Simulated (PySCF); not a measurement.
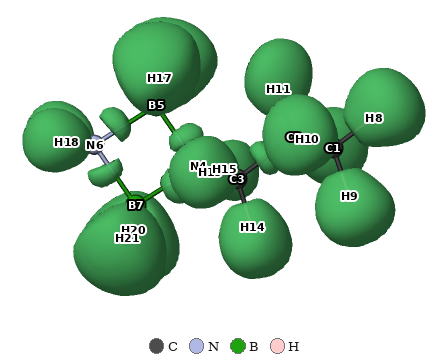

The picture shows: C₃H₁₄B₂N₂ (SMILES CCC[NH+]1[BH2-][NH2+][BH2-]1). Isosurface of the electron localisation function at 0.85 (green), seen at a tilt. Only the valence region is drawn (cores and ρ < 0.01 e/Å³ removed).

Geometry: GFN2-xTB.

Theory: PySCF, PBE0/pcSseg-1, SCF density, gas phase, non-relativistic.

```yaml
atoms:
  - { symbol: C, position_ang: [-3.0438, 0.4684, 0.1176] }
  - { symbol: C, position_ang: [-1.7738, -0.3623, 0.2517] }
  - { symbol: C, position_ang: [-0.6087, 0.2560, -0.5180] }
  - { symbol: N, position_ang: [0.6240, -0.5008, -0.3367] }
  - { symbol: B, position_ang: [1.3951, -0.3925, 1.0498] }
  - { symbol: N, position_ang: [2.6926, 0.1895, 0.3422] }
  - { symbol: B, position_ang: [1.9422, 0.0340, -1.0476] }
  - { symbol: H, position_ang: [-3.8626, 0.0057, 0.6631] }
  - { symbol: H, position_ang: [-3.3335, 0.5578, -0.9273] }
  - { symbol: H, position_ang: [-2.8880, 1.4680, 0.5161] }
  - { symbol: H, position_ang: [-1.4930, -0.4429, 1.3033] }
  - { symbol: H, position_ang: [-1.9590, -1.3730, -0.1227] }
  - { symbol: H, position_ang: [-0.4327, 1.2736, -0.1639] }
  - { symbol: H, position_ang: [-0.8539, 0.3082, -1.5859] }
  - { symbol: H, position_ang: [0.4327, -1.4645, -0.5836] }
  - { symbol: H, position_ang: [1.5945, -1.4602, 1.5319] }
  - { symbol: H, position_ang: [0.8991, 0.3980, 1.7838] }
  - { symbol: H, position_ang: [2.9196, 1.1420, 0.5948] }
  - { symbol: H, position_ang: [3.5289, -0.3692, 0.4463] }
  - { symbol: H, position_ang: [2.4445, -0.7979, -1.7317] }
  - { symbol: H, position_ang: [1.7670, 1.0790, -1.5835] }
```

**What do the ELF domains correspond to?**

At this value the surface marks out four regions between bonded B–N atoms (shared pairs), two regions between bonded C–C atoms (shared pairs), one region between bonded C–N atoms (shared pairs) and 14 regions around hydrogen nuclei.

Values along some short contacts:
C–N (1.46 Å): the ELF peaks at about 0.95 between the atoms; localised, covalent bonding. C–C (1.52 Å): the ELF peaks at about 0.95 between the atoms, as expected for a shared electron pair.

Time and hardware: the PBE0/pcSseg-1 NMR shielding run behind this (21 atoms in its input) took 66 s on one thread of Arm Neoverse N1, with a peak memory of 0.85 GiB. The host was shared, so the time is rough.
